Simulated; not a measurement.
**Al₄HN₄O: single-point calculation (part 1 of 2)**

- system: Al₄HN₄O (slab, 10 atoms in the cell)
- method: DFT PBE+D3(BJ), scalar-relativistic, plane waves, PAW, PAW set soft_1, spin-polarised

Figures and captions count atoms from 1; the log counts them from 0 in places.

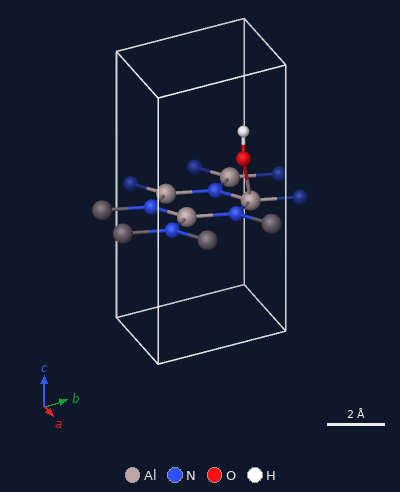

Fig. 1: The structure as given in the input (ball-and-stick view of the cell of the calculation, with the vacuum cut short, seen slightly off an axis; neighbours outside the cell are drawn fainter). An atom can appear more than once, as a periodic image.

## Input file
```yaml
crystal:
  lattice:
    - [6.242170092, 0.0, 0.0]
    - [-3.121085046, 5.4058778744, 0.0]
    - [0.0, 0.0, 18.0]
  atoms:
    - { symbol: Al, position: [0.1666666667, 0.3333333333, 0.2222222222] }
    - { symbol: Al, position: [0.1666666667, 0.8333333333, 0.2222222222] }
    - { symbol: Al, position: [0.6666666667, 0.3333333333, 0.2222222222] }
    - { symbol: Al, position: [0.6666666667, 0.8333333333, 0.2222222222] }
    - { symbol: "N", position: [0.3333333333, 0.1666666667, 0.2222222222] }
    - { symbol: "N", position: [0.3333333333, 0.6666666667, 0.2222222222] }
    - { symbol: "N", position: [0.8333333333, 0.1666666667, 0.2222222222] }
    - { symbol: "N", position: [0.8333333333, 0.6666666667, 0.2222222222] }
    - { symbol: O, position: [0.75, 0.75, 0.3211111111], spin: 1.0 }
    - { symbol: H, position: [0.75, 0.75, 0.3766666667] }
basis:
  ecutwfc: 420
kpoints:
  mp_grid: { grid: [6, 6, 1] }
hamiltonian:
  xc: pbe
  pseudopotentials: { kind: paw, paw: { folder: soft_1 } }
  dispersion: d3bj
scf:
  occupations: { method: gaussian, width: 0.05 }
output:
  forces: true
  eigenvalues: true
  populations: true
  write_density: true
  write_potential: true
  elf: true
  volumetric_format: npy
magnetization:
  spin_polarized: true
efield:
  axis: 3
  dipole_correction: true
  ramp_width: 0.04
```

Command:
```bash
dft run input.yaml --threads 1 --pin off --max-ram 3072MiB --backend cpu --events-out ev --progress --plain --runs-dir out
```

## Output
```
Engine: dft, aarch64-unknown-linux-gnu
Pseudopotentials: kind: paw
Pseudopotential: Al, paw, valence charge 3, recommended cutoff 420 eV (normal), [file]
Pseudopotential: N, paw, valence charge 5, recommended cutoff 420 eV (normal), [file]
Pseudopotential: O, paw, valence charge 6, recommended cutoff 420 eV (normal), [file]
Pseudopotential: H, paw, valence charge 1, recommended cutoff 420 eV (normal), [file]
Functional definition: PBE
  parameter kappa = 0.804
  parameter beta = 0.06672455060314922
  exchange = pbe_x(kappa = kappa, mu = beta*pi^2/3)
  correlation = pbe_c(beta = beta)
Crystal: 10 atoms, lattice volume = 607.399 Å³
Basis set: ecut = 420 eV, 11905 PW (Γ), exchange–correlation on 90×90×250 points (8 copies of the dense FFT grid, shifted against one another)
Bands: 30, of which v1, the nominal top of the filled ones, is band 20 counted from 1 (19 counted from 0)
Symmetry: 2 space group operations
k-points: 13 of 36 (time reversal used)
Non-local potential: Al, projectors of the file, l = 0: 2, l = 1: 2, l = 2: 1
Non-local potential: N, projectors of the file, l = 0: 2, l = 1: 2, l = 2: 1
Non-local potential: O, projectors of the file, l = 0: 2, l = 1: 2, l = 2: 1
Non-local potential: H, projectors of the file, l = 0: 2, l = 1: 1
PAW form: soft (Blöchl's): semilocal exchange-correlation on the pseudo side does not see the compensation charge
PAW one-centre angular grid: Al, 110 points (default); XC on 64 Gauss nodes
PAW one-centre angular grid: N, 110 points (default); XC on 64 Gauss nodes
PAW one-centre angular grid: O, 110 points (default); XC on 64 Gauss nodes
PAW one-centre angular grid: H, 110 points (default); XC on 64 Gauss nodes
Initial density: superposition of atomic densities (neutral atoms: chi_scale 0, normalization atom)
Starting moments: Σ|m| = 1 μB on 1 of 10 sites
Initial wavefunctions: pseudopotential atomic-orbital guess
Functional: x = pbe(κ = 0.804, μ = 0.2195149727645171), c = pbe(β = 0.06672455060314922)
SCF iter   1: F=—  HF=-4289.931037 eV  |F-HF|=—  |Δ(HF+E_count)|=         —  Δρ=4.07e-2 (↑4.06e-2 ↓4.07e-2)  dr2=5.15e1  dr2_m=4.78e-1  M=1.000 μB ∫|m|=1.050 μB  β_m=0.30  ethr=3.10e-3  p=-0.000 e·Å  D=-2.16e-7 V/Å  ΔV_dip=0.00 eV  dr2_dipole=1.64e-3  V_vac-E_F(+/−)=10.26/10.26 eV  ⟨swp⟩=9.0  Hψ=4618  notcnv=0  defer=10
efield: sawtooth ramp at fractional position 0.7794 (placed from the atoms, in the widest stretch of the axis that holds none; the zero of the levels goes with the place), width 0.0400; the density the first Hamiltonian is built on has a dipole p = -0.000 e·Å; the dipole correction subtracts the counter field D = -2.16e-7 V/Å, which shifts the + side's vacuum level by +0.00 eV against the − side's; the planar-averaged density in the ramp window peaks in size at 2.3e-6 e/Å³
preconditioner: auto → Resta (q_TF=auto, 1.726 Å⁻¹)  ε∞=1.5  [insulator: Δε(μ)=0.598 eV  Ē_g=13.414 eV  σ=0.050 eV  W_gap=1.00  n_scr=50 (ndim 8)  ℏωp=9.2 eV  f_vac=0.668  D(μ)=0.00/eV (n_scr^D=0)  ε∞_Penn≈1.5  vacuum switching on, ρ_ref=1.3e-2 e/Å³]
spin=Collinear: Resta preconditioning applied to the charge; magnetization (m = ρ↑ − ρ↓) channel mixes plain (no charge-response kernel on spin).
SCF iter   2: F=—  HF=-4275.932111 eV  |F-HF|=—  |Δ(HF+E_count)|=    1.40e1  Δρ=1.69e-2 (↑1.30e-2 ↓1.69e-2)  dr2=5.04e0  dr2_m=3.51e-1  M=1.000 μB ∫|m|=1.058 μB  β_m=0.30  ethr=3.10e-3  p=0.033 e·Å  D=9.94e-3 V/Å  ΔV_dip=-0.18 eV  dr2_dipole=7.94e-3  V_vac-E_F(+/−)=6.81/6.99 eV  ⟨swp⟩=3.8  Hψ=2318  notcnv=0  defer=76  κ⁻¹=1.0e0(r=1)
SCF iter   3: F=—  HF=-4274.835243 eV  |F-HF|=—  |Δ(HF+E_count)|=    1.10e0  Δρ=1.01e-2 (↑1.01e-2 ↓9.76e-3)  dr2=1.04e0  dr2_m=1.37e-1  M=1.000 μB ∫|m|=1.056 μB  β_m=0.30  ethr=3.10e-3  p=-0.027 e·Å  D=-7.99e-3 V/Å  ΔV_dip=0.14 eV  dr2_dipole=3.81e-3  V_vac-E_F(+/−)=5.51/5.37 eV  ⟨swp⟩=3.5  Hψ=1889  notcnv=0  defer=70  κ⁻¹=3.8e-2(r=2)
SCF iter   4: F=—  HF=-4274.702476 eV  |F-HF|=—  |Δ(HF+E_count)|=   1.33e-1  Δρ=7.79e-3 (↑6.04e-3 ↓7.79e-3)  dr2=4.31e-1  dr2_m=1.13e-1  M=1.000 μB ∫|m|=1.058 μB  β_m=0.30  ethr=2.67e-3  p=0.014 e·Å  D=4.14e-3 V/Å  ΔV_dip=-0.07 eV  dr2_dipole=1.46e-3  V_vac-E_F(+/−)=5.08/5.16 eV  ⟨swp⟩=2.7  Hψ=918  notcnv=0  defer=70  κ⁻¹=9.3e-3(r=3)
SCF iter   5: F=—  HF=-4274.644098 eV  |F-HF|=—  |Δ(HF+E_count)|=   5.84e-2  Δρ=3.31e-3 (↑3.31e-3 ↓3.28e-3)  dr2=1.42e-2  dr2_m=5.68e-2  M=1.000 μB ∫|m|=1.060 μB  β_m=0.30  ethr=1.11e-3  p=0.000 e·Å  D=8.20e-6 V/Å  ΔV_dip=-0.00 eV  dr2_dipole=1.07e-4  V_vac-E_F(+/−)=4.66/4.66 eV  ⟨swp⟩=5.6  Hψ=1790  notcnv=0  defer=74  κ⁻¹=5.7e-4(r=4)
SCF iter   6: F=—  HF=-4274.662587 eV  |F-HF|=—  |Δ(HF+E_count)|=   1.85e-2  Δρ=2.50e-3 (↑2.50e-3 ↓2.46e-3)  dr2=2.45e-3  dr2_m=3.36e-2  M=1.000 μB ∫|m|=1.061 μB  β_m=0.30  ethr=3.64e-5  p=-0.007 e·Å  D=-2.11e-3 V/Å  ΔV_dip=0.04 eV  dr2_dipole=1.05e-5  V_vac-E_F(+/−)=4.59/4.55 eV  ⟨swp⟩=2.8  Hψ=1389  notcnv=0  defer=73  κ⁻¹=2.8e-5(r=5)
SCF iter   7: F=—  HF=-4274.672427 eV  |F-HF|=—  |Δ(HF+E_count)|=   9.84e-3  Δρ=1.92e-3 (↑1.87e-3 ↓1.92e-3)  dr2=7.96e-4  dr2_m=1.98e-2  M=1.000 μB ∫|m|=1.061 μB  β_m=1.20  ethr=6.28e-6  p=-0.010 e·Å  D=-2.97e-3 V/Å  ΔV_dip=0.05 eV  dr2_dipole=3.77e-6  V_vac-E_F(+/−)=4.61/4.56 eV  ⟨swp⟩=2.0  Hψ=1224  notcnv=0  defer=73
Mixer restart at iter 7: flushing history
spin-set hold released at iteration 7 (site moments contracting): the magnetisation degrees of freedom join the quasi-Newton model from the next iteration; the mixer history was flushed
SCF iter   8: F=—  HF=-4274.683206 eV  |F-HF|=—  |Δ(HF+E_count)|=   1.08e-2  Δρ=6.66e-4 (↑1.78e-4 ↓6.66e-4)  dr2=3.96e-3  dr2_m=5.98e-4  M=1.000 μB ∫|m|=1.069 μB  β_m=1.20  ethr=2.04e-6  p=-0.011 e·Å  D=-3.30e-3 V/Å  ΔV_dip=0.06 eV  dr2_dipole=1.64e-4  V_vac-E_F(+/−)=4.59/4.53 eV  ⟨swp⟩=3.0  Hψ=1680  notcnv=0  defer=73  κ⁻¹=1.0e0(r=1)
density mixer auto → broyden: gapped, with many states about μ (density of states about μ 0.33 of a free-electron gas's, 50 screened modes)
SCF iter   9: F=—  HF=-4274.684077 eV  |F-HF|=—  |Δ(HF+E_count)|=   8.71e-4  Δρ=2.31e-4 (↑2.31e-4 ↓1.59e-4)  dr2=5.43e-4  dr2_m=1.82e-5  M=1.000 μB ∫|m|=1.069 μB  β_m=1.20  ethr=2.04e-6  p=-0.018 e·Å  D=-5.31e-3 V/Å  ΔV_dip=0.10 eV  dr2_dipole=2.62e-6  V_vac-E_F(+/−)=4.61/4.51 eV  ⟨swp⟩=2.0  Hψ=1215  notcnv=0  defer=73  κ⁻¹=2.0e-1(r=2)
SCF iter  10: F=—  HF=-4274.685308 eV  |F-HF|=—  |Δ(HF+E_count)|=   1.23e-3  Δρ=1.31e-4 (↑1.31e-4 ↓1.11e-4)  dr2=2.23e-4  dr2_m=3.48e-6  M=1.000 μB ∫|m|=1.068 μB  β_m=1.20  ethr=1.39e-6  p=-0.019 e·Å  D=-5.58e-3 V/Å  ΔV_dip=0.10 eV  dr2_dipole=1.99e-7  V_vac-E_F(+/−)=4.61/4.51 eV  ⟨swp⟩=2.0  Hψ=940  notcnv=0  defer=73  κ⁻¹=5.0e-3(r=3)
SCF iter  11: F=—  HF=-4274.686470 eV  |F-HF|=—  |Δ(HF+E_count)|=   1.16e-3  Δρ=5.41e-5 (↑3.38e-5 ↓5.41e-5)  dr2=3.86e-5  dr2_m=2.71e-6  M=1.000 μB ∫|m|=1.067 μB  β_m=1.20  ethr=5.71e-7  p=-0.019 e·Å  D=-5.80e-3 V/Å  ΔV_dip=0.10 eV  dr2_dipole=4.34e-7  V_vac-E_F(+/−)=4.62/4.51 eV  ⟨swp⟩=2.0  Hψ=1214  notcnv=0  defer=73  κ⁻¹=8.0e-4(r=4)
SCF iter  12: F=—  HF=-4274.686519 eV  |F-HF|=—  |Δ(HF+E_count)|=   4.89e-5  Δρ=1.47e-5 (↑1.44e-5 ↓1.47e-5)  dr2=2.94e-6  dr2_m=3.09e-8  M=1.000 μB ∫|m|=1.067 μB  β_m=1.20  ethr=9.89e-8  p=-0.020 e·Å  D=-5.98e-3 V/Å  ΔV_dip=0.11 eV  dr2_dipole=1.72e-8  V_vac-E_F(+/−)=4.62/4.51 eV  ⟨swp⟩=2.2  Hψ=1277  notcnv=0  defer=73  κ⁻¹=2.2e-4(r=5)
SCF iter  13: F=—  HF=-4274.686536 eV  |F-HF|=—  |Δ(HF+E_count)|=   1.68e-5  Δρ=8.10e-6 (↑7.34e-6 ↓8.10e-6)  dr2=6.09e-7  dr2_m=2.62e-8  M=1.000 μB ∫|m|=1.067 μB  β_m=1.20  ethr=7.54e-9  p=-0.020 e·Å  D=-5.97e-3 V/Å  ΔV_dip=0.11 eV  dr2_dipole=1.42e-12  V_vac-E_F(+/−)=4.62/4.51 eV  ⟨swp⟩=2.0  Hψ=1214  notcnv=0  defer=73  κ⁻¹=2.8e-5(r=6)
SCF iter  14: F=—  HF=-4274.686538 eV  |F-HF|=—  |Δ(HF+E_count)|=   2.15e-6  Δρ=2.78e-6 (↑2.69e-6 ↓2.78e-6)  dr2=8.41e-8  dr2_m=1.16e-9  M=1.000 μB ∫|m|=1.067 μB  β_m=1.20  ethr=2.56e-10  p=-0.020 e·Å  D=-5.98e-3 V/Å  ΔV_dip=0.11 eV  dr2_dipole=8.37e-11  V_vac-E_F(+/−)=4.62/4.51 eV  ⟨swp⟩=22.7  Hψ=8243  notcnv=0  κ⁻¹=4.0e-6(r=7)
SCF iter  15: F=-4274.686538 eV  HF=-4274.686538 eV  |F-HF|=4.18e-8  |Δ(HF+E_count)|=   1.29e-7  Δρ=1.02e-6 (↑1.00e-6 ↓1.02e-6)  dr2=1.42e-8  dr2_m=1.36e-10  M=1.000 μB ∫|m|=1.067 μB  ethr=2.16e-10  p=-0.020 e·Å  D=-5.98e-3 V/Å  ΔV_dip=0.11 eV  dr2_dipole=1.75e-10  V_vac-E_F(+/−)=4.62/4.51 eV  ⟨swp⟩=11.2  Hψ=5047  notcnv=0
SCF 1 converged in 15 iterations: F = -4274.686538 eV  dr2 = 1.42e-8
  greatest PAW one-centre occupation: 0.877 electrons in one spin orbital (limit 2), on the O atom at site 8 (counted from 0), in its partial waves of l = 0
```

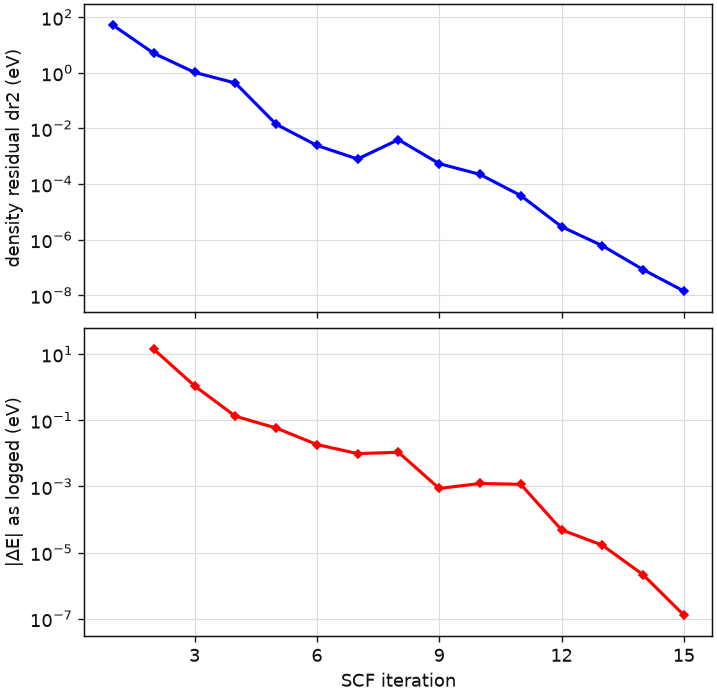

Fig. 2: Convergence of the self-consistent field: density residual dr2 and size of the energy change against the SCF iteration. The residual comes down, with one marked jump up, by a factor of about 5, at step 8.

Run time: the PBE+D3(BJ) single point behind this (10 atoms in its input) took 87 s of wall time on one thread of Arm Neoverse V2, with a peak memory of 0.85 GiB. The host was shared with other jobs. The program was a development build.
